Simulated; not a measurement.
# F4Ti: molecular dynamics

Aim: follow the molecule's vibrations and see whether its bonds hold. The start is relaxed first. Runs: 100 steps of 1 fs under a Langevin thermostat at 500 K; 100 steps of 1 fs under a Langevin thermostat at 300 K; 100 steps of 1 fs at constant energy, with velocities drawn for 500 K.

Program: an electronic-structure code. Level of theory: RKS B3LYP-D4/def2-SVP. These are calculated values, not measurements.

## Step 1: The structure to begin with

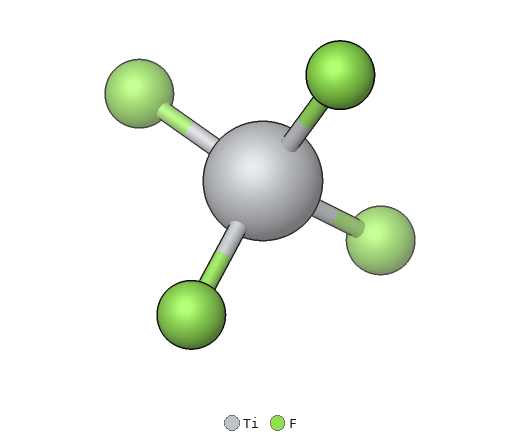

The starting structure, seen from a free direction (titanium light grey, fluorine green).

Structure file:

```xyz
5

Ti    0.0000    0.0000    0.0000
F     0.0000    0.0000    1.8300
F     1.7257    0.0000   -0.6094
F    -0.8619    1.4933   -0.6094
F    -0.8619   -1.4933   -0.6094
```

## Step 2: Relaxing the start

Contents of input.yaml:

```yaml
crystal:
  periodic: [false, false, false]
  atoms:
    - { symbol: Ti, position_ang: [0.0, 0.0, 0.0] }
    - { symbol: F, position_ang: [0.0, 0.0, 1.83] }
    - { symbol: F, position_ang: [1.7257, 0.0, -0.6094] }
    - { symbol: F, position_ang: [-0.8619, 1.4933, -0.6094] }
    - { symbol: F, position_ang: [-0.8619, -1.4933, -0.6094] }
basis:
  gaussian: { orbitals: def2-SVP }
hamiltonian:
  xc: b3lyp
  dispersion: d4
relax:
  f_tol: 0.02
  max_steps: 40
output:
  orbitals: {}
```

Command:

```console
$ dft run input.yaml --threads 1 --pin off --max-ram 2048MiB --backend cpu --events-out ev --progress --plain --runs-dir out
```

The log of the run, cut to the lines that bear on the results:

```text
Warning: RAYON_NUM_THREADS=1 ignored (pool sized by the plan → 1); use --threads N
[...]
Functional definition: B3LYP
[...]
952 factors; integrals over basis functions are off by at most 1.4e-4 eV
[...]
mean field -33978.87619774 eV, -1248.7006685575 hartree, gradient 5.3e-5 eV, S^2 0.000000; 0 other end points of the search recorded, 0 dependent functions left out
[...]
reference -33978.87652551 eV, -1248.7006806026 hartree; 29, 29 occupied and 58, 58 virtual orbitals, 952 factors
relax step   1: F+E_penalty+E_count = -33979.00572675 eV  Δ(F+E_penalty+E_count) = +0.000e0 eV  max|allowed force component| = 2.804e0 eV/Å  Δτ_max = 0.0000 Å  (30 SCF iters, accepted)
[...]
relax step   3: F+E_penalty+E_count = -33979.58453534 eV  Δ(F+E_penalty+E_count) = -4.164e-2 eV  max|allowed force component| = 1.497e-1 eV/Å  Δτ_max = 0.0282 Å  (30 SCF iters, accepted)
[...]
relax step   4: F+E_penalty+E_count = -33979.58567208 eV  Δ(F+E_penalty+E_count) = -1.137e-3 eV  max|allowed force component| = 2.988e-3 eV/Å  Δτ_max = 0.0039 Å  (24 SCF iters, accepted)
952 factors; integrals over basis functions are off by at most 2.4e-4 eV
mean field -33979.44933867 eV, -1248.7217310981 hartree, gradient 5.4e-6 eV, S^2 0.000000; 1 other end points of the search recorded, 0 dependent functions left out
[...]
reference -33979.44966901 eV, -1248.7217432379 hartree; 29, 29 occupied and 58, 58 virtual orbitals, 952 factors
Total energy: -33979.58600242 eV, -1248.7267533984 hartree
Atom 0 at     0.000397     0.000000     0.000363 Å, force    -0.000129    -0.000000    -0.000027 eV/Å
Atom 1 at     0.000141     0.000000     1.734897 Å, force     0.000063    -0.000000    -0.002988 eV/Å
Atom 2 at     1.635803    -0.000000    -0.577617 Å, force    -0.002837     0.000000     0.001033 eV/Å
Atom 3 at    -0.817221     1.416224    -0.577922 Å, force     0.001451    -0.002380     0.000991 eV/Å
Atom 4 at    -0.817221    -1.416224    -0.577922 Å, force     0.001451     0.002380     0.000991 eV/Å
Dipole moment:     0.000027     0.000000     0.000005 e Å
```

Run time: 18 s. Hardware: 1 thread of Arm Neoverse V2, shared host; peak memory 0.19 GiB.

Step by step:

```csv
step,energy from step 1 (eV),largest force component (eV/Å)
1,0.0000,2.8043
2,-0.5372,0.8700
3,-0.5788,0.1497
4,-0.5799,0.0030
```

Step 1 is the start.

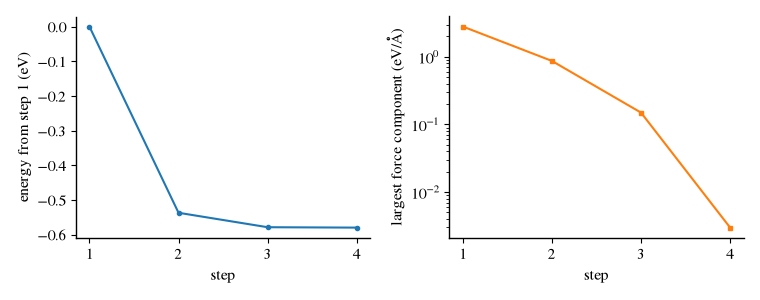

Energy and largest force along the relaxation.

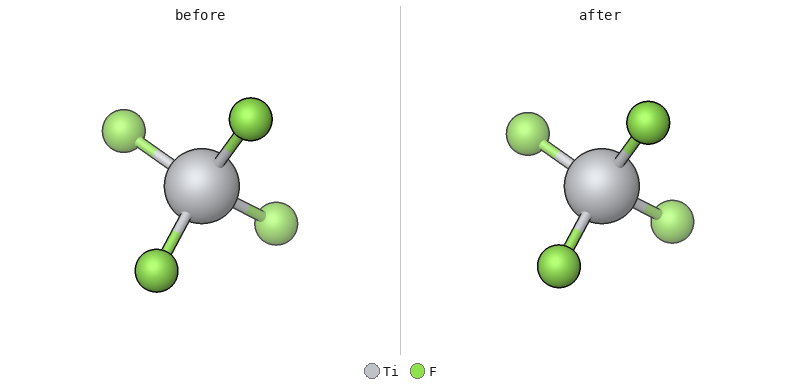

The structure before (left) and after (right), drawn at the same scale.

After: Bond lengths: Ti1–F2 1.735 Å, Ti1–F3 1.735 Å, Ti1–F4 1.735 Å, Ti1–F5 1.735 Å. Angles: F2–Ti1–F3 109.5°, F2–Ti1–F4 109.5°, F2–Ti1–F5 109.5°, F3–Ti1–F4 109.5°, F3–Ti1–F5 109.5°, F4–Ti1–F5 109.5°.

## Step 3: Run 1

100 steps of 1 fs under a Langevin thermostat at 500 K, from the relaxed start.

Contents of input.yaml:

```yaml
crystal:
  periodic: [false, false, false]
  atoms:
    - { symbol: Ti, position_ang: [0.000397, 0.0, 0.000363] }
    - { symbol: F, position_ang: [0.000141, 0.0, 1.734897] }
    - { symbol: F, position_ang: [1.635803, 0.0, -0.577617] }
    - { symbol: F, position_ang: [-0.817221, 1.416224, -0.577922] }
    - { symbol: F, position_ang: [-0.817221, -1.416224, -0.577922] }
basis:
  gaussian: { orbitals: def2-SVP }
hamiltonian:
  xc: b3lyp
  dispersion: d4
md:
  timestep: 1.0
  n_steps: 100
  ensemble: nvt_langevin
  temperature: 500.0
  initial_velocities: maxwell_boltzmann
  seed: 63489
  friction: 0.001
```

Command:

```console
$ dft run input.yaml --threads 1 --pin off --max-ram 2048MiB --backend cpu --events-out ev --progress --plain --runs-dir out
```

The log of the run, cut to the lines that bear on the results:

```text
Warning: RAYON_NUM_THREADS=1 ignored (pool sized by the plan → 1); use --threads N
[...]
[... 1 set-up line as earlier in the session ...]
[...]
948 factors; integrals over basis functions are off by at most 2.4e-4 eV
[...]
mean field -33979.44933691 eV, -1248.7217310335 hartree, gradient 7.0e-5 eV, S^2 0.000000; 0 other end points of the search recorded, 0 dependent functions left out
[...]
reference -33979.44966725 eV, -1248.7217431733 hartree; 29, 29 occupied and 58, 58 virtual orbitals, 948 factors
md step     0: t =     0.00 fs  T =   400.0 K  F+E_penalty+E_count = -33979.58567031 eV  E_kin = 0.258520 eV  (28 SCF iters)
[...]
md step    12: t =    12.00 fs  T =   350.9 K  F+E_penalty+E_count = -33979.51927603 eV  E_kin = 0.226773 eV  (32 SCF iters)
[...]
md step    24: t =    24.00 fs  T =   321.9 K  F+E_penalty+E_count = -33979.46223726 eV  E_kin = 0.208070 eV  (32 SCF iters)
[...]
md step    36: t =    36.00 fs  T =   208.0 K  F+E_penalty+E_count = -33979.39139556 eV  E_kin = 0.134428 eV  (26 SCF iters)
[...]
md step    48: t =    48.00 fs  T =   164.4 K  F+E_penalty+E_count = -33979.34493946 eV  E_kin = 0.106279 eV  (26 SCF iters)
md step    49: t =    49.00 fs  T =   160.7 K  F+E_penalty+E_count = -33979.34390710 eV  E_kin = 0.103862 eV  (27 SCF iters)
md step    50: t =    50.00 fs  T =   166.8 K  F+E_penalty+E_count = -33979.34532999 eV  E_kin = 0.107818 eV  (26 SCF iters)
```

## Step 4: The log goes on: dynamics from the start

Output, continued, cut to the lines that bear on the results:

```text
md step    51: t =    51.00 fs  T =   193.3 K  F+E_penalty+E_count = -33979.34929504 eV  E_kin = 0.124950 eV  (26 SCF iters)
[...]
md step    63: t =    63.00 fs  T =   345.8 K  F+E_penalty+E_count = -33979.45103560 eV  E_kin = 0.223486 eV  (32 SCF iters)
[...]
md step    75: t =    75.00 fs  T =   479.6 K  F+E_penalty+E_count = -33979.50922062 eV  E_kin = 0.309988 eV  (31 SCF iters)
[...]
md step    87: t =    87.00 fs  T =   462.6 K  F+E_penalty+E_count = -33979.52237132 eV  E_kin = 0.298996 eV  (32 SCF iters)
[...]
md step    99: t =    99.00 fs  T =   347.4 K  F+E_penalty+E_count = -33979.45635749 eV  E_kin = 0.224533 eV  (32 SCF iters)
[...]
md step   100: t =   100.00 fs  T =   346.0 K  F+E_penalty+E_count = -33979.44985451 eV  E_kin = 0.223600 eV  (30 SCF iters)
Total energy: -33979.45018399 eV, -1248.7217621632 hartree
Atom 0 at    -0.029576     0.084966    -0.026995 Å, force    -0.077425     0.226011     0.375532 eV/Å
Atom 1 at    -0.546863    -0.178241     1.617697 Å, force     0.112617     0.422884    -0.314201 eV/Å
Atom 2 at     1.721821     0.001368    -0.045307 Å, force    -0.531641     0.387881    -0.106223 eV/Å
Atom 3 at    -0.849610     1.449728    -0.816659 Å, force     0.678849    -0.693919     0.520132 eV/Å
Atom 4 at    -0.544281    -1.366897    -0.770879 Å, force    -0.182399    -0.342857    -0.475241 eV/Å
Dipole moment:     0.033907     0.109330    -0.030761 e Å
```

Wall time 6.7 min (1 thread of Arm Neoverse V2, shared host); peak memory 0.19 GiB.

## Step 5: What the atoms did

The trajectory, every 6 steps (energies from step 0):

```csv
time (fs),T (K),potential energy change (meV/atom)
0.0,400,0.0
6.0,367,7.1
12.0,351,13.3
18.0,378,14.1
24.0,322,24.7
30.0,223,37.4
36.0,208,38.9
42.0,180,41.4
48.0,164,48.1
54.0,238,42.4
60.0,302,30.6
66.0,376,24.8
72.0,424,20.1
78.0,519,10.0
84.0,511,8.5
90.0,393,17.5
96.0,356,23.0
100.0,346,27.2
```

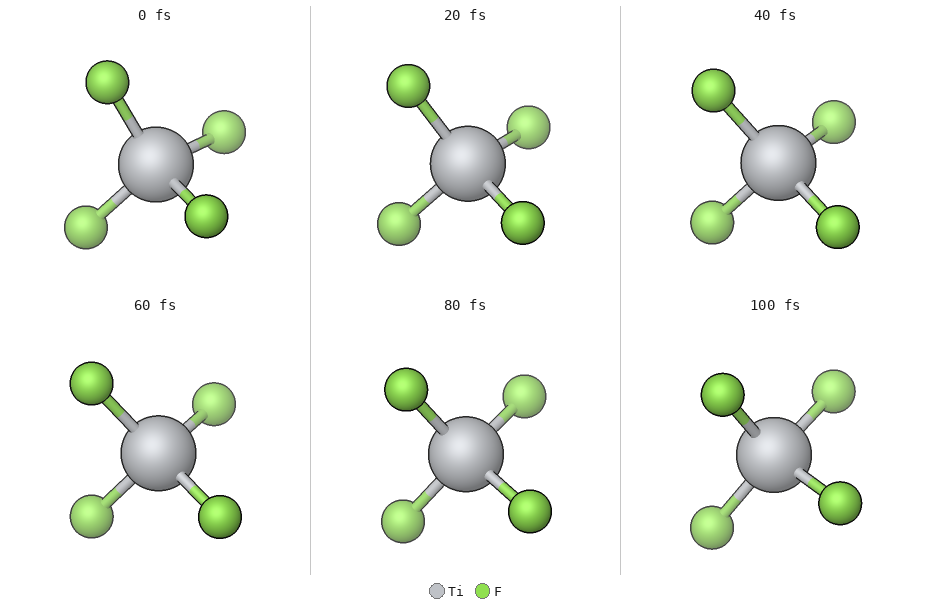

The system at six times, viewed from a free direction. Sticks join atoms within a bonding distance in each frame.

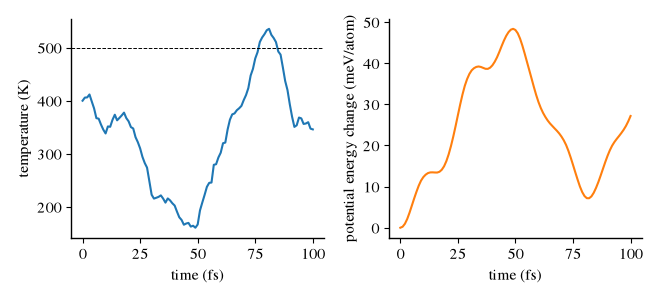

Traces against time; each panel has its own scale. The dashed line is the set temperature.

## Step 6: Frames from the trajectory

Positions (Å) and forces (eV/Å):

```xyz
5
time_fs=12.0 T=351 dE=0.0664
Ti   -0.002   -0.035    0.024   -0.001    0.302   -1.693
F    -0.071    0.069    1.734   -0.027   -0.211    0.626
F     1.662    0.049   -0.527   -0.617   -0.160    0.306
F    -0.778    1.416   -0.577    0.223   -0.595    0.207
F    -0.806   -1.439   -0.688    0.422    0.663    0.555
5
time_fs=25.0 T=310 dE=0.1367
Ti   -0.008   -0.069    0.008   -0.124    0.827    1.272
F    -0.146    0.135    1.764    0.050   -0.582   -0.864
F     1.636    0.096   -0.454    0.598   -0.228   -0.114
F    -0.725    1.378   -0.561   -0.387    0.360   -0.367
F    -0.761   -1.413   -0.782   -0.137   -0.377    0.073
5
time_fs=38.0 T=212 dE=0.1931
Ti   -0.021   -0.082    0.025   -0.030    0.472    0.022
F    -0.214    0.171    1.738   -0.059   -0.611    0.086
F     1.636    0.121   -0.385    0.581   -0.266   -0.039
F    -0.708    1.360   -0.574   -0.488    0.549   -0.450
F    -0.731   -1.401   -0.875   -0.004   -0.145    0.381
5
time_fs=50.0 T=167 dE=0.2403
Ti   -0.033   -0.084    0.040    0.403    0.949   -2.314
F    -0.271    0.170    1.715   -0.213   -0.503    0.965
F     1.672    0.115   -0.325   -0.645   -0.354    0.264
F    -0.733    1.379   -0.608    0.134   -0.591    0.115
F    -0.717   -1.405   -0.933    0.322    0.500    0.970
5
time_fs=62.0 T=321 dE=0.1396
Ti   -0.028   -0.062    0.008   -0.260    1.312    0.505
F    -0.340    0.142    1.736    0.082   -0.633   -0.811
F     1.681    0.076   -0.243   -0.052   -0.146   -0.021
F    -0.769    1.376   -0.635    0.225   -0.355   -0.023
F    -0.680   -1.377   -0.926    0.004   -0.179    0.350
5
time_fs=75.0 T=480 dE=0.0764
Ti   -0.025   -0.003   -0.012   -0.272   -0.490    1.333
F    -0.420    0.054    1.702    0.101   -0.284   -0.644
F     1.688    0.031   -0.152    0.573    0.119   -0.166
F    -0.797    1.358   -0.677   -0.301    1.008   -0.563
F    -0.637   -1.362   -0.887   -0.101   -0.353    0.041
5
time_fs=88.0 T=437 dE=0.0715
Ti   -0.029    0.051   -0.006    0.482   -0.193   -1.305
F    -0.482   -0.071    1.636   -0.246    0.020    0.767
F     1.732   -0.003   -0.090   -0.837    0.291   -0.025
F    -0.837    1.418   -0.763    0.518   -0.393    0.348
F    -0.596   -1.371   -0.837    0.083    0.275    0.215
5
time_fs=100.0 T=346 dE=0.1358
Ti   -0.030    0.085   -0.027   -0.077    0.226    0.376
F    -0.547   -0.178    1.618    0.113    0.423   -0.314
F     1.722    0.001   -0.045   -0.532    0.388   -0.106
F    -0.850    1.450   -0.817    0.679   -0.694    0.520
F    -0.544   -1.367   -0.771   -0.182   -0.343   -0.475
```

On run 1: Against a set 500 K the second half averages 382 K with a spread of 96 K; 23 meV/atom has gone into potential energy, and a thermostat that acts over some 1000 fs has not made it up in 100 fs. No bond forms or breaks.

## Step 7: Run 2

100 steps of 1 fs under a Langevin thermostat at 300 K, from the relaxed start.

input.yaml, as its differences from that of step 3:

```diff
@@ -17,5 +17,5 @@
   ensemble: nvt_langevin
-  temperature: 500.0
+  temperature: 300.0
   initial_velocities: maxwell_boltzmann
-  seed: 63489
+  seed: 902932
   friction: 0.001
```

Command:

```console
$ dft run input.yaml --threads 1 --pin off --max-ram 2048MiB --backend cpu --events-out ev --progress --plain --runs-dir out
```

The log of the run, cut to the lines that bear on the results:

```text
Warning: RAYON_NUM_THREADS=1 ignored (pool sized by the plan → 1); use --threads N
[...]
[... 1 set-up line as earlier in the session ...]
[...]
948 factors; integrals over basis functions are off by at most 2.4e-4 eV
[...]
mean field -33979.44933691 eV, -1248.7217310335 hartree, gradient 7.0e-5 eV, S^2 0.000000; 0 other end points of the search recorded, 0 dependent functions left out
[...]
reference -33979.44966725 eV, -1248.7217431733 hartree; 29, 29 occupied and 58, 58 virtual orbitals, 948 factors
md step     0: t =     0.00 fs  T =   240.0 K  F+E_penalty+E_count = -33979.58567031 eV  E_kin = 0.155112 eV  (28 SCF iters)
[...]
md step    12: t =    12.00 fs  T =   158.9 K  F+E_penalty+E_count = -33979.52790419 eV  E_kin = 0.102692 eV  (26 SCF iters)
[...]
md step    24: t =    24.00 fs  T =   166.2 K  F+E_penalty+E_count = -33979.54438045 eV  E_kin = 0.107396 eV  (26 SCF iters)
[...]
md step    36: t =    36.00 fs  T =   164.7 K  F+E_penalty+E_count = -33979.54020340 eV  E_kin = 0.106423 eV  (25 SCF iters)
[...]
md step    48: t =    48.00 fs  T =   155.3 K  F+E_penalty+E_count = -33979.51369638 eV  E_kin = 0.100341 eV  (25 SCF iters)
md step    49: t =    49.00 fs  T =   154.8 K  F+E_penalty+E_count = -33979.51159038 eV  E_kin = 0.100035 eV  (26 SCF iters)
```

## Step 8: The log goes on: dynamics from the start

The log, continued, cut to the lines that bear on the results:

```text
md step    50: t =    50.00 fs  T =   155.1 K  F+E_penalty+E_count = -33979.51206975 eV  E_kin = 0.100217 eV  (25 SCF iters)
[...]
md step    62: t =    62.00 fs  T =   229.6 K  F+E_penalty+E_count = -33979.56077769 eV  E_kin = 0.148401 eV  (31 SCF iters)
[...]
md step    74: t =    74.00 fs  T =   205.9 K  F+E_penalty+E_count = -33979.54362491 eV  E_kin = 0.133052 eV  (32 SCF iters)
[...]
md step    86: t =    86.00 fs  T =   172.4 K  F+E_penalty+E_count = -33979.50621715 eV  E_kin = 0.111424 eV  (26 SCF iters)
[...]
md step    98: t =    98.00 fs  T =   261.9 K  F+E_penalty+E_count = -33979.55543012 eV  E_kin = 0.169279 eV  (31 SCF iters)
[...]
md step    99: t =    99.00 fs  T =   262.5 K  F+E_penalty+E_count = -33979.55651046 eV  E_kin = 0.169653 eV  (31 SCF iters)
[...]
md step   100: t =   100.00 fs  T =   257.8 K  F+E_penalty+E_count = -33979.55414313 eV  E_kin = 0.166631 eV  (30 SCF iters)
Total energy: -33979.55447353 eV, -1248.7255947328 hartree
Atom 0 at    -0.013995    -0.041449    -0.021301 Å, force    -0.175717    -0.260240     0.778131 eV/Å
Atom 1 at    -0.374450    -0.386122     1.642758 Å, force     0.107291     0.032799    -0.120576 eV/Å
Atom 2 at     1.694515     0.184732    -0.176939 Å, force     0.189260    -0.059585    -0.144714 eV/Å
Atom 3 at    -0.820108     1.438447    -0.386180 Å, force    -0.179118     0.251246    -0.269091 eV/Å
Atom 4 at    -0.624480    -1.392627    -0.922040 Å, force     0.058284     0.035781    -0.243749 eV/Å
Dipole moment:     0.023962     0.004913    -0.090503 e Å
```

Run time: 6.4 min. Hardware: 1 thread of Arm Neoverse V2, shared host; peak memory 0.19 GiB.

## Step 9: What the atoms did

The trajectory, every 6 steps (energies from step 0):

```csv
time (fs),T (K),potential energy change (meV/atom)
0.0,240,0.0
6.0,173,9.5
12.0,159,11.6
18.0,195,3.7
24.0,166,8.3
30.0,116,14.1
36.0,165,9.1
42.0,203,7.4
48.0,155,14.4
54.0,191,9.6
60.0,232,3.3
66.0,172,11.8
72.0,171,12.0
78.0,247,3.8
84.0,196,11.8
90.0,160,18.7
96.0,240,8.3
100.0,258,6.3
```

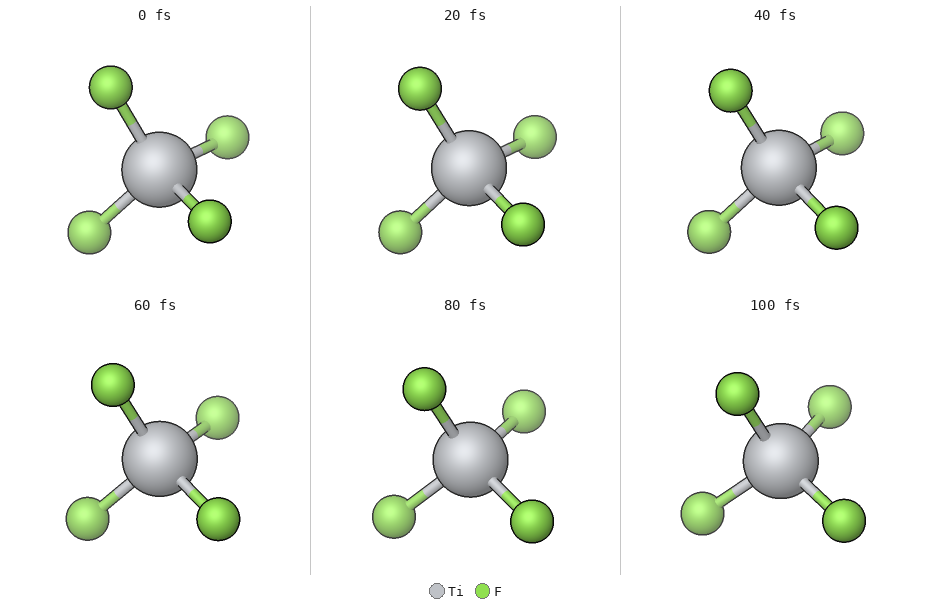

Six frames of the run, seen from a free direction. Sticks join atoms within a bonding distance in each frame.

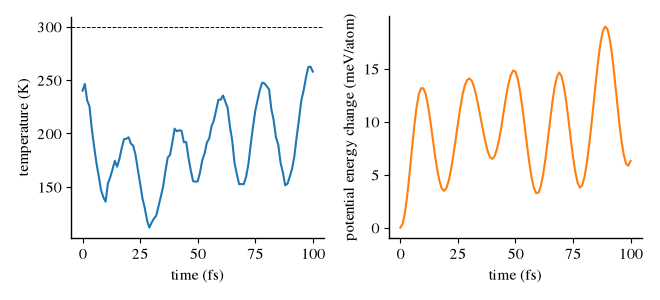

Time series of the run, each on its own scale. The dashed line is the set temperature.

## Step 10: Snapshots as a file

Positions (Å) and forces (eV/Å):

```xyz
5
time_fs=12.0 T=159 dE=0.0578
Ti    0.007    0.009    0.033   -0.159   -1.174   -1.968
F    -0.052   -0.037    1.727    0.006   -0.008    1.431
F     1.634    0.030   -0.576    0.045    0.042    0.165
F    -0.815    1.391   -0.573   -0.251    0.513   -0.068
F    -0.790   -1.408   -0.653    0.359    0.628    0.440
5
time_fs=25.0 T=153 dE=0.0489
Ti    0.010   -0.011    0.023   -0.197    0.778    1.136
F    -0.104   -0.087    1.793    0.138    0.013   -1.050
F     1.635    0.062   -0.550    0.350   -0.007    0.037
F    -0.822    1.392   -0.571    0.061   -0.048    0.123
F    -0.740   -1.363   -0.702   -0.353   -0.735   -0.246
5
time_fs=38.0 T=180 dE=0.0359
Ti    0.007   -0.014    0.041   -0.169    0.251    0.082
F    -0.149   -0.139    1.793    0.140    0.037   -0.817
F     1.657    0.088   -0.506   -0.229   -0.031    0.270
F    -0.828    1.398   -0.553    0.199   -0.274    0.264
F    -0.721   -1.369   -0.762    0.059    0.017    0.201
5
time_fs=50.0 T=155 dE=0.0736
Ti   -0.001   -0.010    0.055    0.254   -1.246   -2.181
F    -0.185   -0.177    1.737   -0.084   -0.117    1.278
F     1.670    0.106   -0.442   -0.281    0.004    0.285
F    -0.827    1.379   -0.514   -0.303    0.624   -0.060
F    -0.712   -1.381   -0.816    0.415    0.735    0.678
5
time_fs=62.0 T=230 dE=0.0249
Ti   -0.004   -0.029    0.020   -0.122    0.406    0.952
F    -0.231   -0.220    1.743    0.091   -0.037   -0.292
F     1.664    0.136   -0.367    0.533   -0.004   -0.098
F    -0.833    1.395   -0.475   -0.197    0.400   -0.143
F    -0.686   -1.348   -0.826   -0.306   -0.766   -0.419
5
time_fs=75.0 T=221 dE=0.0334
Ti   -0.006   -0.040    0.003   -0.400    0.974    1.189
F    -0.285   -0.267    1.731    0.215    0.019   -0.904
F     1.689    0.168   -0.302   -0.013   -0.111   -0.048
F    -0.844    1.431   -0.443    0.284   -0.493    0.042
F    -0.676   -1.363   -0.867   -0.086   -0.389   -0.279
5
time_fs=88.0 T=151 dE=0.0927
Ti   -0.017   -0.029    0.015    0.490   -0.976   -1.891
F    -0.332   -0.319    1.658   -0.129   -0.193    1.094
F     1.719    0.183   -0.240   -0.934   -0.167    0.132
F    -0.832    1.434   -0.410   -0.056    0.073   -0.095
F    -0.670   -1.415   -0.917    0.628    1.262    0.760
5
time_fs=100.0 T=258 dE=0.0315
Ti   -0.014   -0.041   -0.021   -0.176   -0.260    0.778
F    -0.374   -0.386    1.643    0.107    0.033   -0.121
F     1.694    0.185   -0.177    0.189   -0.060   -0.145
F    -0.820    1.438   -0.386   -0.179    0.251   -0.269
F    -0.625   -1.393   -0.922    0.058    0.036   -0.244
```

On run 2: Against a set 300 K the second half averages 202 K with a spread of 34 K; 10 meV/atom has gone into potential energy, and a thermostat that acts over some 1000 fs has not made it up in 100 fs. The bonds all hold.

(Part 1 of 2 ends here.)
